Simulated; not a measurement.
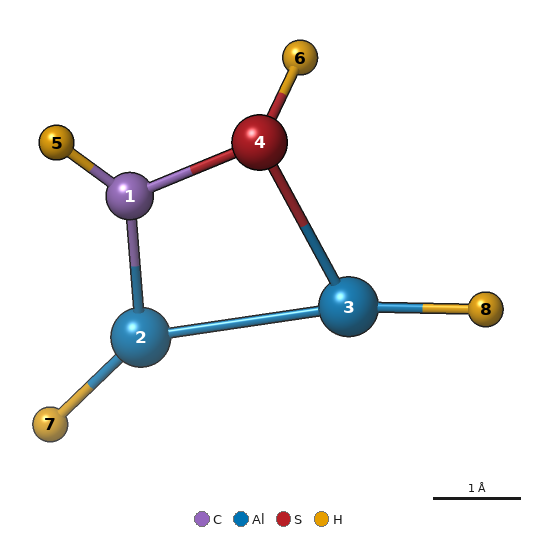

Orthographic view. Depth is shown by fading: the farther an atom, the more it takes the colour of the background. Computed geometry: PBE0-D4/def2-TZVP optimisation. No frequency run is at hand to confirm it as a minimum.

Write a Z-matrix (Å, degrees) in the order of the atom numbers, with these reference atoms: 2 to 1; 3 to 2, 1; 4 to 1, 2, 3; 5 to 1, 4, 3; 6 to 4, 1, 5; 7 to 2, 1, 5; 8 to 3, 4, 6.

```
C  
Al   1   1.864
Al   2   2.495   1    80.3
S    1   1.760   2   115.7   3    -2.9
H    1   1.089   4   110.9   3   176.5
H    4   1.372   1   107.9   5   -84.6
H    2   1.585   1   134.6   5     1.3
H    3   1.598   4   112.9   6    70.1
```

Time and hardware: the PBE0-D4/def2-TZVP run behind this (8 atoms in its input) needed 37 s (wall time) on 2 threads of Intel Xeon Platinum 8259CL. The host was shared, so the time is rough. The program was a development build.
